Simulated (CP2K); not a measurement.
# MNDO run of SiPH3O (SMILES O1[SiH2]P1)

Aim: the vertical singlet–triplet gap of SiPH3O at MNDO, from 2 runs. 

Program for the calculation: CP2K 2026.2.

3 further runs of the same task are left out: 1 that didn't finish, 2 set aside as unsound or not needed.

## 1. Starting point

SiPH3O: 6 atoms, total charge 0, spin state singlet. As SMILES, `O1[SiH2]P1`. The coordinates come from a GFN2-xTB relaxation.

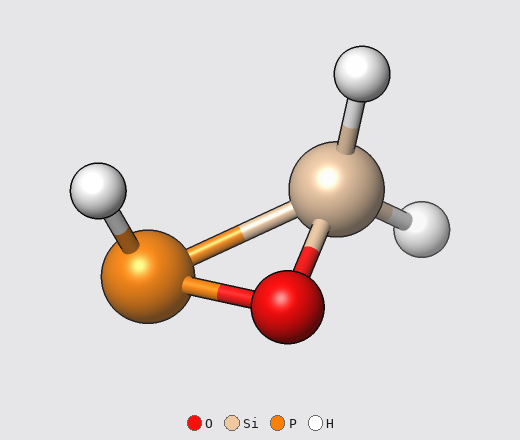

The structure, seen from a chosen angle (oxygen red, silicon light orange, phosphorus orange, hydrogen white).

## 2. The energy at MNDO

job.inp reads:

```
&global
  project_name job
  run_type ENERGY
  print_level MEDIUM
&end global

&force_eval
  method QUICKSTEP
  &dft
    # Quickstep
    &qs
      method MNDO
      eps_default 1.0E-10
      &se
        &coulomb
          cutoff [angstrom] 50
          rc_range [angstrom] 0
        &end coulomb
        &exchange
          cutoff [angstrom] 50
          rc_range [angstrom] 0
        &end exchange
      &end se
    &end qs
    # cluster boundary conditions
    &poisson
      periodic NONE
      poisson_solver ANALYTIC
    &end poisson
    # self-consistent field
    &scf
      scf_guess ATOMIC
      eps_scf 1.0E-07
      max_scf 40
      &ot
        minimizer DIIS
        preconditioner FULL_SINGLE_INVERSE
      &end ot
      &outer_scf
        eps_scf 1.0E-07
        max_scf 5
      &end outer_scf
    &end scf
    # extra output
    &print
      &moments
        periodic F
        reference COM
        max_moment 1
      &end moments
      &mo_cubes
        nlumo 3
        nhomo -1
        write_cube F
      &end mo_cubes
      &hirshfeld OFF
      &end hirshfeld
    &end print
  &end dft
  &subsys
    # box in angstrom
    &cell
      abc 10 10.1 11.1
      periodic NONE
    &end cell
    &coord
      UNIT bohr
      O      1.4991386    -1.7092384     0.3011845
      Si    -0.5526315     0.0036094    -1.2824059
      P     -0.3254108    -0.5870434     2.8056386
      H     -2.3635750    -1.4982883    -2.6762679
      H      0.5593778     2.2355082    -2.4176589
      H      1.1831197     1.5554525     3.2695097
    &end coord
    &topology
      &center_coordinates
      &end center_coordinates
    &end topology
  &end subsys
&end force_eval
```

Command:

```
$ OMP_NUM_THREADS=1 cp2k.psmp job.inp > job.out
```

Output:

```text
CP2K| version string:                                       CP2K version 2026.2
[...]
 GLOBAL| Method name                                                        CP2K
[...]
 GLOBAL| Run type                                                         ENERGY
[...]
                             - Atoms:                                          6
[...]
                             - Spherical basis functions:                     15
[...]
 Number of electrons:                                                         18
[...]
     1 OT DIIS     0.80E-01    0.0     0.41628438       -19.7811025800 -1.98E+01
[...]
    17 OT DIIS     0.80E-01    0.0     0.00000008       -22.3419385150 -5.86E-13
  *** SCF run converged in    17 steps ***
  Core-core repulsion energy [eV]:                            778.78510627822652
  Core Hamiltonian energy [eV]:                              -971.79651757239765
  Two-electron integral energy [eV]:                         -829.88730747166198
  Electronic energy [eV]:                                   -1386.74017130822858
  Total energy [eV]:                                         -607.95506503000206
  Atomic reference energy [eV]:                               606.72476760382517
  Heat of formation [kcal/mol]:                               -28.37133489167050
[...]
 SE_DIPOLE| Moment [Debye]          1.63859959      -2.57518870       3.12279300
 SE_DIPOLE| Derivative [a.u.]       0.00000000       0.00000000       0.00000000
 *** WARNING in qs_scf_post_se.F:140 :: Printing of MO cube files not ***
 *** implemented for Semi-Empirical method.                           ***
 ENERGY| Total FORCE_EVAL ( QS ) energy [hartree]            -22.341938514954347
[...]
```

It took 0.95 s on 1 thread of Arm Neoverse N1, shared host; peak memory 0.14 GiB.

## 3. The triplet

job.inp reads:

```
&global
    project_name job
    run_type ENERGY
    print_level MEDIUM
&end

&force_eval
    method QS
    &dft
        charge 0
        multiplicity 3
        spin_polarized T
        &qs
            method MNDO
            eps_default 1.0E-10
            &se
                &coulomb
                    cutoff [angstrom] 50
                    rc_range [angstrom] 0
                &end
                &exchange
                    cutoff [angstrom] 50
                    rc_range [angstrom] 0
                &end
            &end
        &end
        &poisson
            periodic NONE
            poisson_solver ANALYTIC
        &end
        &scf
            scf_guess ATOMIC
            eps_scf 1.0E-07
            max_scf 100
            added_mos 8
            &diagonalization
                algorithm STANDARD
            &end
            &mixing
                method DIRECT_P_MIXING
                alpha 0.4
            &end
        &end
        &print
            &moments
                periodic F
                reference COM
                max_moment 1
            &end
            &mo ON
                energies T
                occupation_numbers T
                ndigits 6
                &each
                    qs_scf 0
                &end
                add_last NUMERIC
            &end
            &hirshfeld OFF
            &end
        &end
    &end
    &subsys
        &cell
            abc [angstrom] 10 10.1 11.1
            periodic NONE
        &end
        &coord
            UNIT bohr
            O      1.4991386    -1.7092384     0.3011845
            Si    -0.5526315     0.0036094    -1.2824059
            P     -0.3254108    -0.5870434     2.8056386
            H     -2.3635750    -1.4982883    -2.6762679
            H      0.5593778     2.2355082    -2.4176589
            H      1.1831197     1.5554525     3.2695097
        &end
        &topology
            &center_coordinates
            &end
        &end
    &end
&end
```

Command:

```
$ OMP_NUM_THREADS=1 cp2k.psmp -i job.inp > job.out 2>&1
```

Output:

```text
CP2K| version string:                                       CP2K version 2026.2
[...]
 GLOBAL| Method name                                                        CP2K
[...]
 GLOBAL| Run type                                                         ENERGY
[...]
 *** WARNING in qs_environment.F:2191 :: More ADDED_MOs requested for beta ***
 *** spin than available.                                                  ***
 *** WARNING in qs_environment.F:2210 :: More added MOs requested than     ***
 *** available. The full set of unoccupied MOs will be used. Use           ***
 *** 'ADDED_MOS -1' to always use all available MOs and to get rid of this ***
[...]
                             - Atoms:                                          6
[...]
                             - Spherical basis functions:                     15
[...]
 Number of electrons:                                                         10
[...]
     1 P_Mix/Diag. 0.40E+00    0.0     0.40769653       -18.9396144833 -1.89E+01
[...]
    43 DIIS/Diag.  0.80E-07    0.0     0.00000010       -22.2818920741 -1.21E-13
  *** SCF run converged in    43 steps ***
  Core-core repulsion energy [eV]:                            778.78510627822652
  Core Hamiltonian energy [eV]:                              -962.50407027704523
  Two-electron integral energy [eV]:                         -845.20430855868233
  Electronic energy [eV]:                                   -1385.10622455638645
  Total energy [eV]:                                         -606.32111827815982
  Atomic reference energy [eV]:                               606.72476760382517
  Heat of formation [kcal/mol]:                                 9.30837531931988
[...]
 SE_DIPOLE| Moment [Debye]          0.62251378      -1.16030169       0.54696801
 SE_DIPOLE| Derivative [a.u.]       0.00000000       0.00000000       0.00000000
 ENERGY| Total FORCE_EVAL ( QS ) energy [hartree]            -22.281892074080353
[...]
```

Wall time 0.55 s (1 thread of Arm Neoverse N1, shared host); peak memory 0.14 GiB.

## 4. Outcome

At MNDO:

| quantity | value |
| --- | --- |
| singlet: total energy | -22.34194 Eh |
| singlet: dipole moment | 4.37 D |
| singlet: heat of formation | -28.4 kcal/mol |
| triplet: total energy | -22.28189 Eh |
| triplet: dipole moment | 1.43 D |
| triplet: HOMO energy (highest over α and β) | -7.65 eV |
| triplet: LUMO energy (lowest over α and β) | -2.29 eV |
| triplet: heat of formation | 9.3 kcal/mol |
| vertical energy of the triplet above the singlet | 1.634 eV |

What this shows: At this shape the triplet lies 1.63 eV (38 kcal/mol) above the singlet.
